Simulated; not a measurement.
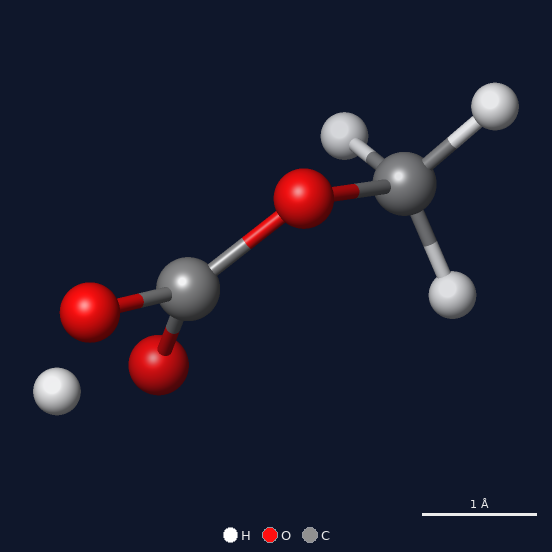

The picture shows the input geometry.

Input file:

```yaml
crystal:
  periodic: [false, false, false]
  atoms:
    - {symbol: H, position_ang: [-0.928587, -1.487041, -1.511207]}
    - {symbol: O, position_ang: [0.138512, -1.266279, -0.835906]}
    - {symbol: C, position_ang: [-0.716351, -0.353196, -0.598271]}
    - {symbol: O, position_ang: [-0.537201, 0.651322, 0.207398]}
    - {symbol: C, position_ang: [0.721372, 0.726807, 0.867812]}
    - {symbol: O, position_ang: [-1.781558, -0.540771, -1.249233]}
    - {symbol: H, position_ang: [1.534724, 0.835206, 0.136396]}
    - {symbol: H, position_ang: [0.896825, -0.176213, 1.469207]}
    - {symbol: H, position_ang: [0.672163, 1.610264, 1.513803]}
basis:
  gaussian: {orbitals: def2-TZVP}
hamiltonian: {xc: pbe0, dispersion: d4}
saddle:
  f_tol: 0.01
  max_steps: 50
  order_check: false
  mode_guess:
    - [-0.7113, 0.2621, -0.1473]
    - [0.2956, 0.1253, 0.2275]
    - [0.2726, -0.1015, 0.0541]
    - [-0.0328, 0.0038, -0.0130]
    - [-0.0108, 0.0144, 0.0060]
    - [0.2110, -0.3149, -0.1252]
    - [-0.0100, -0.0017, 0.0019]
    - [-0.0057, 0.0039, -0.0081]
    - [-0.0086, 0.0086, 0.0040]
```

Output (its end):

```
mean field -8273.65429617 eV, -304.0511873001 hartree, gradient 1.5e-5 eV, S^2 0.000000; 1 other end points of the search recorded, 0 dependent functions left out
the calculation of the forces begins
reference -8273.65431974 eV, -304.0511881662 hartree; 20, 20 occupied and 159, 159 virtual orbitals, 989 factors
saddle step   6: F+E_penalty+E_count = -8273.76609045 eV  max|allowed force component| = 9.980e-3 eV/Å  curvature = -22.9240 eV/Å² (error put at 0.0140; -22.9378 at half of saddle.amplitude)  mode residual = 1.50e-1 eV/Å²  Δτ_max = 0.0137 Å  (1 rotations, 10 force calls, 244 SCF iters)  cluster: 3 rotations left out, max|force component along them| = 2.359e-8 eV/Å
Total energy: -8273.76611401 eV, -304.0552965299 hartree
Atom 0 at    -0.922121    -1.481249    -1.514010 Å, force    -0.000773    -0.003568    -0.002786 eV/Å
Atom 1 at     0.148197    -1.257756    -0.841138 Å, force    -0.006320     0.001236    -0.003047 eV/Å
Atom 2 at    -0.713704    -0.350952    -0.594042 Å, force    -0.000314     0.009980     0.007052 eV/Å
Atom 3 at    -0.545670     0.651557     0.214145 Å, force     0.001734    -0.007087    -0.004548 eV/Å
Atom 4 at     0.725742     0.723257     0.870208 Å, force    -0.000525     0.005421     0.002991 eV/Å
Atom 5 at    -1.782075    -0.543075    -1.243265 Å, force     0.006465    -0.003189     0.001256 eV/Å
Atom 6 at     1.523433     0.819686     0.133955 Å, force    -0.001524    -0.002948     0.002228 eV/Å
Atom 7 at     0.888053    -0.169145     1.474196 Å, force     0.000896     0.000842    -0.002614 eV/Å
Atom 8 at     0.678043     1.607775     1.499948 Å, force     0.000362    -0.000688    -0.000533 eV/Å
Dipole moment:     0.418373     0.181653     0.330866 e Å
```

Run time: the calculation behind this (9 atoms in its input) took 51 s on 4 threads (processor not recorded). The program was a development build.
